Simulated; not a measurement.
**C$_{5}$H$_{10}$Si (SMILES C#CC(C)(C)[SiH3]): density, localisation and related maps**

Input

```
crystal:
  periodic: [false, false, false]
  atoms:
    - symbol: C
      position_ang: [-1.176897, -0.667912, 1.889877]
    - symbol: C
      position_ang: [-0.074897, -0.433824, 1.440179]
    - symbol: C
      position_ang: [1.237877, -0.126187, 0.884239]
    - symbol: C
      position_ang: [2.251938, 0.150695, 2.005638]
    - symbol: C
      position_ang: [1.726500, -1.268656, -0.020467]
    - symbol: Si
      position_ang: [1.003250, 1.460162, -0.166126]
    - symbol: H
      position_ang: [-2.151069, -0.878258, 2.289828]
    - symbol: H
      position_ang: [1.916602, 0.965258, 2.664407]
    - symbol: H
      position_ang: [3.231063, 0.426733, 1.583421]
    - symbol: H
      position_ang: [2.390239, -0.749403, 2.626232]
    - symbol: H
      position_ang: [2.697381, -1.015259, -0.474703]
    - symbol: H
      position_ang: [1.855973, -2.192120, 0.566811]
    - symbol: H
      position_ang: [1.010951, -1.481318, -0.828366]
    - symbol: H
      position_ang: [2.320567, 1.836227, -0.771757]
    - symbol: H
      position_ang: [0.017631, 1.206158, -1.258089]
    - symbol: H
      position_ang: [0.526432, 2.578185, 0.700485]
basis:
  gaussian:
    orbitals: def2-SVPD
total_charge: 0
magnetization:
  spin_polarized: false
  initial_magnetization: 0
hamiltonian:
  xc: pbe0
output: {forces: true, orbitals: {seedname: orbitals}}
```

Run with:

```sh
dft run input.yaml --threads 2 --pin off --max-ram 5220MiB --events-out events.jsonl --progress --plain --runs-dir runs
```

Geometry: PBE0-D3(BJ)/def2-SVP.

These are results of an electronic-structure code, isolated molecule in a Gaussian basis; Kohn-Sham density functional theory, functional PBE0, not measurements.

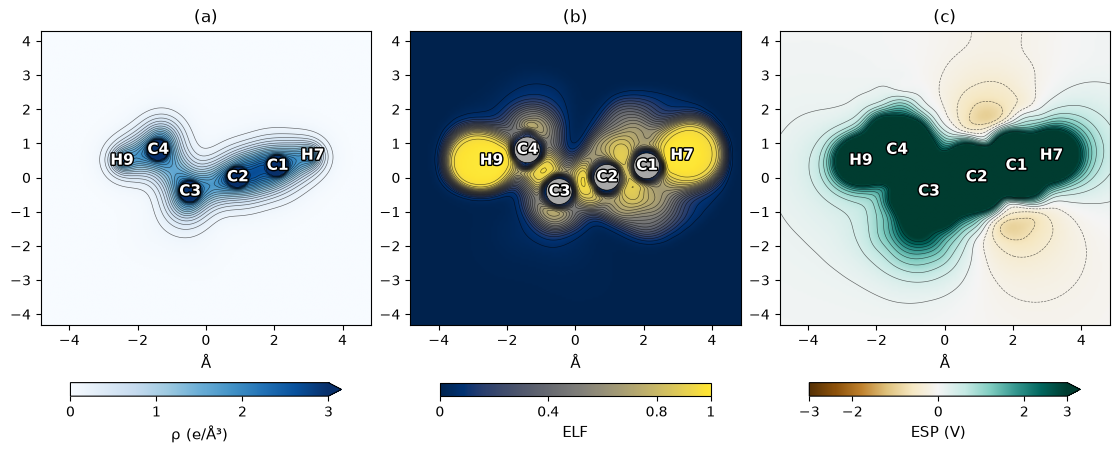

Figure 1. (a) electron density; (b) electron localisation function; (c) molecular electrostatic potential on the plane of atoms C2, C3 and C4. Grey discs cover the atomic cores in the ELF map.

Describe what can be read from this map.

Answer. The section cuts through C and H sites.
C–C (1.21 Å): the density is about 2.7 e/Å³ at the midpoint; the ELF peaks at about 0.85 between the atoms: a multiple bond.
C–H (1.07 Å): ρ at the midpoint is about 2 e/Å³; the ELF climbs to about 1 towards the hydrogen, as it does in any bond to H: an ordinary covalent bond to hydrogen.
In this plane, outside the dense part of the molecule, the potential is most negative (−1.0 V) near C1.

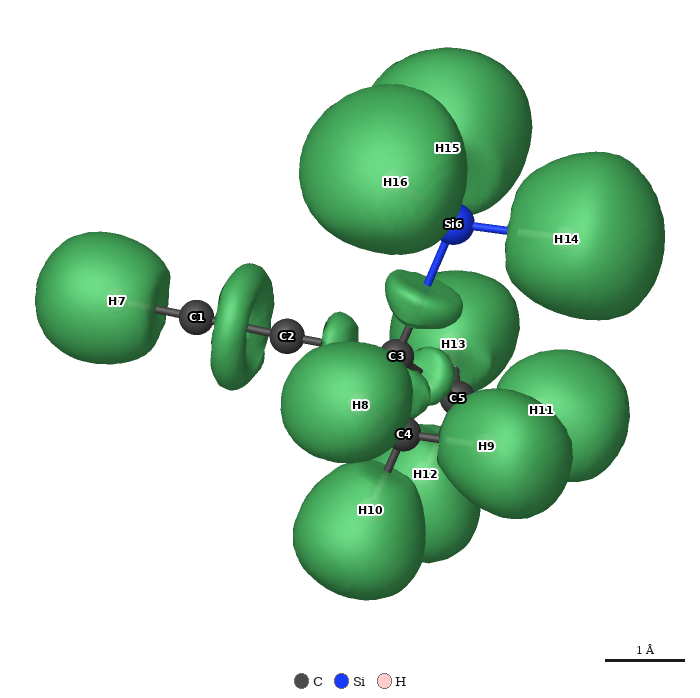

Figure 2. Isosurface of the ELF at 0.85 (green), seen at a tilt. Core shells and regions of very low density are left out.

What do the ELF domains correspond to?

Answer. The surface consists of four regions between bonded C–C atoms (shared pairs), one region between bonded C–Si atoms (shared pairs) and ten regions around hydrogen nuclei.


 C–Si (1.92 Å): the ELF peaks at about 0.95 between the atoms (a shared electron pair).

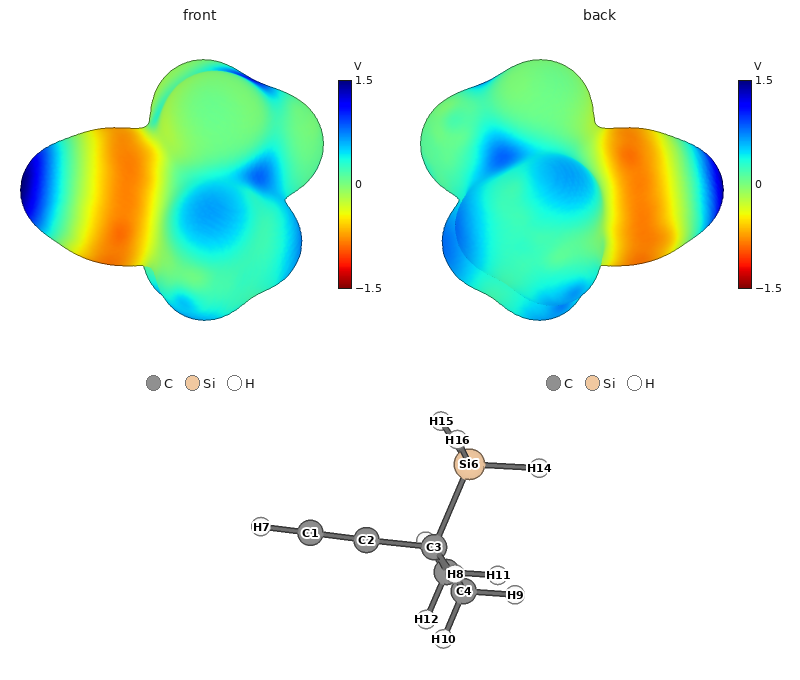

Figure 3. The electrostatic potential painted on the density surface at 0.002 e/bohr³, seen from the front and from behind; the colour scale runs from red (negative) to blue (positive). The bare structure is drawn below in the same view.

Describe the electrostatic potential map.

Answer. The most negative region (about −0.9 V) lies over C1 and C2, the most positive (about +1.4 V) over H7.

What dipole moment does the calculation give?

Answer. Its dipole moment is 0.73 D.

Timing: the run behind this (16 atoms in its input) needed 9.9 s of wall time on 2 threads of Intel Xeon Platinum 8259CL (Skylake/Cascade Lake). The host was shared, so the time is rough. The program was a development build.
